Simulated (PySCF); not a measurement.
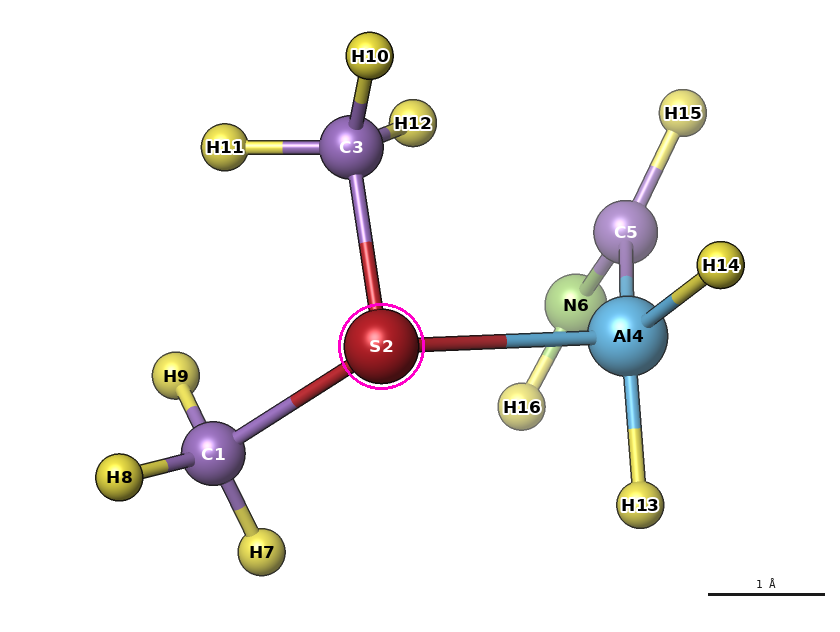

Orthographic view. Depth is shown by fading: the farther an atom, the more it takes the colour of the background. Geometry: a frame of a GFN2-xTB molecular-dynamics simulation, not a minimum.

Question: Which atoms are bonded to the circled atom?

Answer: The circled atom is S2; it is bonded to C1, C3, Al4.

Question: Which two atoms are farthest apart in space?

Answer: H8 and H15, 6.60 Å.

Question: Of C3 and H12, which is nearer the viewer?

Answer: C3; the bond to H12 points away from the viewer, so it looks shorter than its 1.06 Å.

Question: What is the shortest path along bonds from the circled atom to H16?

Answer: S2–Al4–C5–N6–H16, 4 bonds; through space the two are 3.93 Å apart.

The PBE0/pcSseg-1 NMR shielding run behind this (16 atoms in its input) needed 17 s of wall time on one thread of Arm Neoverse V1, with a peak memory of 0.82 GiB. The host was shared with other jobs, which can slow a run.
